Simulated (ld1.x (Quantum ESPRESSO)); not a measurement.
**Pseudopotential generation for Fe: PAW, PBE**

Aim: build the potential from the settings below, then test how well it stands in for the atom: other configurations, scattering, ghost states and the plane-wave cutoff that it needs.

Method: ld1.x (Quantum ESPRESSO) 7.5, PBE, scalar-relativistic.

## (1) The atom and the settings

Typed settings, in words:

| Quantity | Value |
| --- | --- |
| element | iron (Fe, Z = 26) |
| type | PAW |
| frozen core | [Ne] |
| valence charge | 16 |
| reference configuration | 3s2 3p6 3d6 4s2 4p0 |
| partial waves | 3s (bound): rcut 1.10, rcutus 1.25 bohr; 4s (bound): rcut 1.10, rcutus 1.25 bohr; 3p (bound): rcut 1.70, rcutus 1.80 bohr; 4p (bound, empty): rcut 1.70, rcutus 1.80 bohr; 3d (bound): rcut 0.75, rcutus 1.05 bohr; 3d channel at 4.25 Ry: rcut 0.75, rcutus 1.05 bohr |
| local potential | all-electron potential smoothed inside 1.30 bohr (lloc = -1) |
| core correction | Bessel-smoothed model core inside 0.85 bohr |
| augmentation charge | PSQ, inside the norm-conserving radii |

An earlier all-electron run gives the scale for the radii.

All-electron outer shells of the reference configuration (PBE, scalar-relativistic, ld1.x):

```csv
shell,level (eV),outermost node (bohr),outermost maximum (bohr)
2s,-819.73,0.08,0.22
2p,-698.45,–,0.18
3s,-94.02,0.33,0.70
3p,-60.04,0.30,0.72
3d,-7.50,–,0.71
4s,-5.29,1.00,2.41
4p,-1.33,1.10,3.33
```

## (2) Generating the potential

Contents of Fe.in:

```
 &input
   title='Fe', zed=26., rel=1, dft='PBE', iswitch=3,
   config='[Ar] 3d6 4s2 4p0',
   nld=3, rlderiv=1.95, eminld=-9.0, emaxld=5.0, deld=0.04
 /
 &inputp
   pseudotype=3, lpaw=.true., tm=.true., lloc=-1, rcloc=1.30,
   nlcc=.true., new_core_ps=.true., rcore=0.85,
   which_augfun='PSQ', rmatch_augfun_nc=.true.,
   file_pseudopw='Fe.UPF', file_wfcaegen='ae.wfc', file_wfcncgen='nc.wfc', file_beta='beta', file_chi='chi', file_wfcusgen='us.wfc'
 /
6
3S  1  0   2.00   0.00  1.10  1.25  0.0
4S  2  0   2.00   0.00  1.10  1.25  0.0
3P  2  1   6.00   0.00  1.70  1.80  0.0
4P  3  1   0.00   0.00  1.70  1.80  0.0
3D  3  2   6.00   0.00  0.75  1.05  0.0
3D  3  2   0.00   4.25  0.75  1.05  0.0
 &test
   configts(1)='3s2 3p6 3d6 4s2 4p0'
 /
```

On the command line:

```sh
$ ld1.x < Fe.in > Fe.out
```

What the program wrote to Fe.out (without the banner and most projector matrices):

```text
     Program LD1 v.7.5
     --------------------------- All-electron run ----------------------------

     Fe
     scalar relativistic calculation

     atomic number is 26.00
     dft =PBE   lsd =0 sic =0 latt =0  beta=0.20 tr2=1.0E-14
     Exchange-correlation= PBE
                           (   1   4   3   4   0   0   0)
     mesh =1191 r(mesh) = 101.18024 a.u. xmin = -7.00 dx = 0.01250
     1 Ry =  13.60569312 eV, c = 137.03599908

     n l     nl                  e(Ry)          e(Ha)          e(eV)
     1 0     1S 1( 2.00)      -514.4115      -257.2057     -6998.9247
     2 0     2S 1( 2.00)       -60.2488       -30.1244      -819.7264
     2 1     2P 1( 6.00)       -51.3354       -25.6677      -698.4539
     3 0     3S 1( 2.00)        -6.9102        -3.4551       -94.0175
     3 1     3P 1( 6.00)        -4.4131        -2.2065       -60.0427
     3 2     3D 1( 6.00)        -0.5516        -0.2758        -7.5048
     4 0     4S 1( 2.00)        -0.3889        -0.1945        -5.2918
     4 1     4P 1( 0.00)        -0.0974        -0.0487        -1.3253

     final scf error:  5.6E-15 reached in  30 iterations

     Etot =   -2544.902313 Ry,   -1272.451157 Ha,  -34625.159902 eV

     Ekin =    2575.339029 Ry,    1287.669514 Ha,   35039.272513 eV
     Encl =   -6085.383349 Ry,   -3042.691675 Ha,  -82795.858387 eV
     Eh   =    1076.231767 Ry,     538.115884 Ha,   14642.879154 eV
     Exc  =    -111.089760 Ry,     -55.544880 Ha,   -1511.453182 eV

     normalization and overlap integrals

     s(1S/1S) =  1.000000  <r> =   0.0585  <r2> =    0.0046  r(max) =   0.0385
     s(2S/2S) =  1.000000  <r> =   0.2669  <r2> =    0.0841  r(max) =   0.2213
     s(2P/2P) =  1.000000  <r> =   0.2355  <r2> =    0.0682  r(max) =   0.1790
     s(3S/3S) =  1.000000  <r> =   0.8106  <r2> =    0.7587  r(max) =   0.6990
     s(3P/3P) =  1.000000  <r> =   0.8577  <r2> =    0.8683  r(max) =   0.7167
     s(3D/3D) =  1.000000  <r> =   1.1409  <r2> =    1.7649  r(max) =   0.7078
     s(4S/4S) =  1.000000  <r> =   2.9886  <r2> =   10.4166  r(max) =   2.4095
     s(4P/4P) =  1.000000  <r> =   4.4716  <r2> =   24.1571  r(max) =   3.3348

     ------------------------ End of All-electron run ------------------------

     --------------------- Generating PAW atomic setup --------------------

      Generating local potential from pseudized AE potential:
      Matching radius rcloc =   1.3000

      Local pseudo, rcloc= 1.306 Estimated cut-off energy=    14.58 Ry

      Computing core charge for nlcc:

       r > 0.85 : true rho core
      Core charge pseudized with two Bessel functions
      Integrated core pseudo-charge :   0.28
      Wfc-us  3S rcutus= 1.242  Estimated cut-off energy=    34.42 Ry
      Wfc-us  4S rcutus= 1.242  Estimated cut-off energy=    68.60 Ry
      Wfc-us  3P rcutus= 1.807  Estimated cut-off energy=    26.78 Ry
      Wfc-us  4P rcutus= 1.807  Estimated cut-off energy=    50.78 Ry
      Wfc-us  3D rcutus= 1.043  Estimated cut-off energy=   104.40 Ry
      Wfc-us  3D rcutus= 1.043  Estimated cut-off energy=   149.70 Ry

     Required augmentation: PSQ   radius:    1.800000

     Q pseudized with Bessel functions
     Expected ecutrho=     719.7652 due to l1=  2   l2=  2

     Estimated PAW energy = -328.605784 Ryd

     The PAW screened D coefficients
     5.27422     2.03326     0.00000     0.00000     0.00000     0.00000
     2.03326     0.60185     0.00000     0.00000     0.00000     0.00000
     0.00000     0.00000    -3.49012     0.41022     0.00000     0.00000
     0.00000     0.00000     0.41022    -0.15102     0.00000     0.00000
     0.00000     0.00000     0.00000     0.00000    -2.86028    -2.09904
     0.00000     0.00000     0.00000     0.00000    -2.09904    -1.59476

     The PAW descreened D coefficients (US)
    -0.45219    -0.59829     0.00000     0.00000     0.00000     0.00000
    -0.59829    -0.67248     0.00000     0.00000     0.00000     0.00000
     0.00000     0.00000     5.87614    -1.14067     0.00000     0.00000
     0.00000     0.00000    -1.14067    -2.96230     0.00000     0.00000
     0.00000     0.00000     0.00000     0.00000    -0.30512     0.16577
     0.00000     0.00000     0.00000     0.00000     0.16577     0.44641

     ------------------- End of pseudopotential generation -------------------

     [... the all-electron block is printed once more ...]


     Computing logarithmic derivative in   1.96045
     Computing logarithmic derivative in   1.96045
     Computing the partial wave expansion
     R is outside the sphere for l=    0 j= 0.00
     R is outside the sphere for l=    0 j= 0.00
     R is outside the sphere for l=    1 j= 0.00
     R is outside the sphere for l=    1 j= 0.00
     R is outside the sphere for l=    2 j= 0.00
     R is outside the sphere for l=    2 j= 0.00

     ---------------------- Testing the pseudopotential ----------------------

     Fe
     scalar relativistic calculation

     atomic number is 26.00   valence charge is 16.00
     dft = SLA  PW   PBX  PBC   lsd =0 sic =0 latt =0  beta=0.20 tr2=1.0E-14
     mesh =1191 r(mesh) = 101.18024 xmin = -7.00 dx = 0.01250

     n l     nl             e AE (Ry)        e PS (Ry)    De AE-PS (Ry)
     1 0     3S   1( 2.00)       -6.91016       -6.91010       -0.00006
     2 1     3P   1( 6.00)       -4.41305       -4.41301       -0.00005
     3 2     3D   1( 6.00)       -0.55159       -0.55155       -0.00004
     2 0     4S   1( 2.00)       -0.38894       -0.38893       -0.00001
     3 1     4P   1( 0.00)       -0.09741       -0.09741       -0.00000

     eps = 3.0E-15  iter =  7

     Etot =   -2544.902313 Ry,   -1272.451157 Ha,  -34625.159902 eV
     Etotps =  -328.605780 Ry,    -164.302890 Ha,   -4470.909399 eV

     Ekin =     280.107394 Ry,     140.053697 Ha,    3811.055245 eV
     Encl =    -708.454398 Ry,    -354.227199 Ha,   -9639.013136 eV
     Ehrt =     210.831284 Ry,     105.415642 Ha,    2868.505745 eV
     Ecxc =    -111.090059 Ry,     -55.545030 Ha,   -1511.457253 eV
     (Ecc =      -0.329735 Ry,      -0.164867 Ha,      -4.486267 eV)

     ---------------------- End of pseudopotential test ----------------------
```

It took 1.6 s on 1 thread of Neoverse-V1, shared host. This counts the later configuration tests of the new file too.

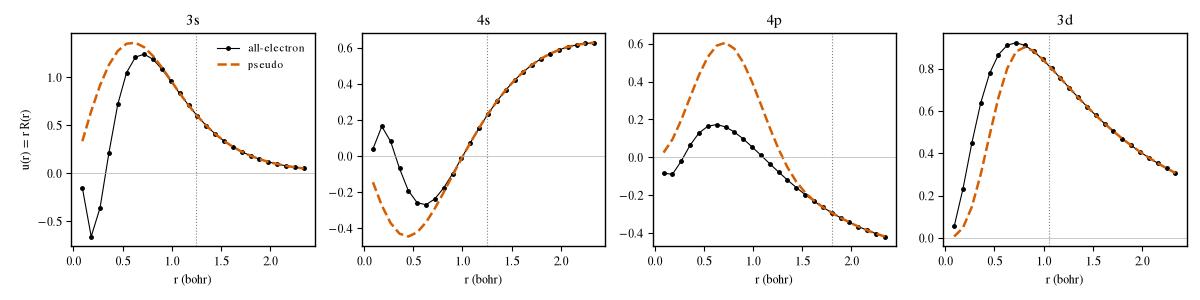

All-electron and pseudo partial waves (3s, 4s, 4p, 3d), with the matching radii dotted. The curves join 26 sampled radii, too few to resolve the innermost nodes.

## (3) Configuration tests

Contents of Fe.test.in:

```
 &input
   title='Fe', zed=26., rel=1, dft='PBE', iswitch=2,
   config='[Ar] 3d6 4s2 4p0'
 /
 &test
   file_pseudo='Fe.UPF', nconf=8,
   configts(1)='3s2 3p6 3d6 4s2 4p0',
   configts(2)='3s2 3p6 3d6 4s1 4p0',
   configts(3)='3s2 3p6 3d6 4s0 4p0',
   configts(4)='3s2 3p6 3d5 4s0 4p0',
   configts(5)='3s2 3p6 3d4 4s0 4p0',
   configts(6)='3s1 3p6 3d6 4s2 4p0',
   configts(7)='3s2 3p6 3d7 4s0 4p0',
   configts(8)='3s2 3p6 3d6 4s0 4p1'
 /
```

On the command line:

```sh
$ ld1.x < Fe.test.in > Fe.test.out
```

Fe.test.out, the pseudopotential blocks, each with the warnings that came before it:

```text
     ---------------------- Testing the pseudopotential ----------------------

     Fe
     scalar relativistic calculation

     atomic number is 26.00   valence charge is 16.00
     dft =SLA  PW   PBX  PBC   lsd =0 sic =0 latt =0  beta=0.20 tr2=1.0E-14
     mesh =1191 r(mesh) = 101.18024 xmin = -7.00 dx = 0.01250

     n l     nl             e AE (Ry)        e PS (Ry)    De AE-PS (Ry)
     1 0     3S   1( 2.00)       -6.91016       -6.91010       -0.00006
     2 1     3P   1( 6.00)       -4.41305       -4.41301       -0.00005
     3 2     3D   1( 6.00)       -0.55159       -0.55155       -0.00004
     2 0     4S   1( 2.00)       -0.38894       -0.38893       -0.00001
     3 1     4P   1( 0.00)       -0.09741       -0.09741       -0.00000

     eps = 3.0E-15  iter =  7

     Etot =   -2544.902313 Ry,   -1272.451157 Ha,  -34625.159902 eV
     Etotps =  -328.605780 Ry,    -164.302890 Ha,   -4470.909399 eV

     Ekin =     280.107394 Ry,     140.053697 Ha,    3811.055245 eV
     Encl =    -708.454398 Ry,    -354.227199 Ha,   -9639.013136 eV
     Ehrt =     210.831284 Ry,     105.415642 Ha,    2868.505745 eV
     Ecxc =    -111.090059 Ry,     -55.545030 Ha,   -1511.457253 eV
     (Ecc =      -0.329735 Ry,      -0.164867 Ha,      -4.486267 eV)

     ---------------------- End of pseudopotential test ----------------------

     ---------------------- Testing the pseudopotential ----------------------

     Fe
     [...]
     n l     nl             e AE (Ry)        e PS (Ry)    De AE-PS (Ry)
     1 0     3S   1( 2.00)       -7.53679       -7.53438       -0.00242
     2 1     3P   1( 6.00)       -5.04068       -5.03874       -0.00193
     3 2     3D   1( 6.00)       -1.17273       -1.17101       -0.00172
     2 0     4S   1( 1.00)       -0.90612       -0.90621        0.00008
     3 1     4P   1( 0.00)       -0.53939       -0.54181        0.00242

     eps = 5.7E-16  iter = 11

     Etot =   -2544.260749 Ry,   -1272.130374 Ha,  -34616.430970 eV
     Etotps =  -327.964097 Ry,    -163.982049 Ha,   -4462.178863 eV
     dEtot_ae =       0.641565 Ry
     dEtot_ps =       0.641683 Ry,   Delta E=      -0.000118 Ry

     [...]
     ---------------------- End of pseudopotential test ----------------------

     ---------------------- Testing the pseudopotential ----------------------

     Fe
     [...]
     n l     nl             e AE (Ry)        e PS (Ry)    De AE-PS (Ry)
     1 0     3S   1( 2.00)       -8.26651       -8.26352       -0.00299
     2 1     3P   1( 6.00)       -5.77068       -5.76822       -0.00246
     3 2     3D   1( 6.00)       -1.89018       -1.88795       -0.00223
     2 0     4S   1( 0.00)       -1.48462       -1.48460       -0.00003
     3 1     4P   1( 0.00)       -1.05088       -1.07012        0.01924  !

     eps = 2.3E-16  iter = 11

     Etot =   -2543.069838 Ry,   -1271.534919 Ha,  -34600.227810 eV
     Etotps =  -326.773053 Ry,    -163.386526 Ha,   -4445.973880 eV
     dEtot_ae =       1.832475 Ry
     dEtot_ps =       1.832727 Ry,   Delta E=      -0.000252 Ry

     [...]
     ---------------------- End of pseudopotential test ----------------------

     Warning: n=3, l=1 expected 1 nodes, found 2
     ---------------------- Testing the pseudopotential ----------------------

     Fe
     [...]
     n l     nl             e AE (Ry)        e PS (Ry)    De AE-PS (Ry)
     1 0     3S   1( 2.00)       -9.64074       -9.71991        0.07917  !
     2 1     3P   1( 6.00)       -7.12652       -7.18955        0.06303  !
     3 2     3D   1( 5.00)       -3.17627       -3.24310        0.06683  !
     2 0     4S   1( 0.00)       -2.30054       -2.31106        0.01052  !
     3 1     4P   1( 0.00)       -1.77381       -2.09272        0.31892  !

     eps = 9.4E-15  iter = 19

     Etot =   -2540.554477 Ry,   -1270.277238 Ha,  -34566.004573 eV
     Etotps =  -324.231870 Ry,    -162.115935 Ha,   -4411.399321 eV
     dEtot_ae =       4.347837 Ry
     dEtot_ps =       4.373910 Ry,   Delta E=      -0.026074 Ry

     [...]
     ---------------------- End of pseudopotential test ----------------------
```

4 tests gave no usable energy difference (3s2 3p6 3d4 4s0 4p0; 3s1 3p6 3d6 4s2 4p0; 3s2 3p6 3d7 4s0 4p0; 3s2 3p6 3d6 4s0 4p1); the test run stopped with "negative rho".

Energies count from the reference configuration 3s2 3p6 3d6 4s2 4p0; the error is all-electron less pseudo. A star marks tests that logged a warning.

| valence configuration | charge | ΔE all-electron (eV) | error AE − PS (meV) |
| --- | --- | --- | --- |
| 3s2 3p6 3d6 4s1 4p0 | +1 | 8.729 | -1.6 |
| 3s2 3p6 3d6 4s0 4p0 | +2 | 24.932 | -3.4 |
| 3s2 3p6 3d5 4s0 4p0 * | +3 | 59.155 | -355 |

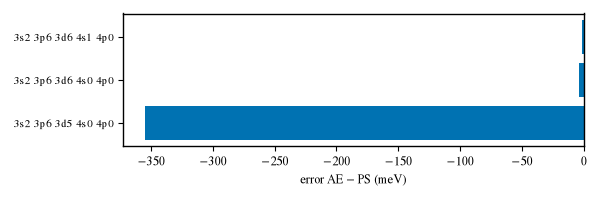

Error of the potential in each test configuration.

## (4) Logarithmic derivatives

Taken from the files of the generation run. The phase is arctan(r·u′/u) with u = r·R, unwrapped, with energies in Ry. A pole is an energy at which the radial function vanishes at the test radius. The pseudo phase is shifted by a multiple of π to meet the all-electron one at the reference energy. Levels narrower than the energy grid can be missing from the poles. Left out: s, p, where the overlap operator is not positive , so their phases aren't trusted. The last column is the largest difference on the grid between −1 and +1 Ry.

| channel | radius (bohr) | reference (Ry) | poles AE | poles PS | window around the reference with phases within 0.05 rad (Ry) | largest difference near zero (rad) |
| --- | --- | --- | --- | --- | --- | --- |
| d | 1.96 | -0.55 | -0.10 | -0.10 | the whole range | 0.000 |

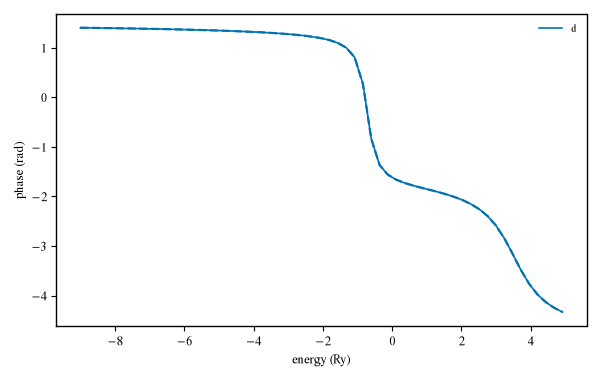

Phases by channel: all-electron solid, pseudo dashed.

## (5) Cutoff and ghost test in a Bessel basis

A separate test, outside the generator: the pseudo-atom's Hamiltonian at the reference potential is diagonalised in spherical Bessel functions j_l(qr) that vanish at 20 bohr, with q² up to the cutoff.

No cutoffs are read. The overlap operator is not positive in s, p (lowest eigenvalue -4.571), so the test is not defined there. The ghost test is not conclusive.

## (6) Summary of results

| quantity | value |
| --- | --- |
| cutoffs | not determined |
| bound ghosts | not determined |
| largest test error (AE − PS) | -355 meV, for 3s2 3p6 3d5 4s0 4p0 (this test logged a warning) (4 tests unsolved) |
| largest phase difference near zero energy, channels read | 0.000 rad |
| lowest eigenvalue of the overlap (Bessel basis) | -4.571 (p) |
| density cutoff estimated by the generator | 720 Ry |

In words: The overlap operator is not positive definite in s, p, so a plane-wave run would break down once the basis is large enough. The worst unpolarised test, 3s2 3p6 3d5 4s0 4p0, is off by 355 meV on 59.2 eV; by total energies transferability rates as poor. That test lies far up in energy; among those under 40 eV, nearer to bonding, the largest error is 3.4 meV. The test run broke off, so later configurations gave nothing; the verdict rests on few tests. No cutoffs are read. Ghosts could not be judged. Near zero energy the phases of the channels with partial waves that could be evaluated agree within 0.001 rad. These are tests on the free atom; a crystal test is still owed.
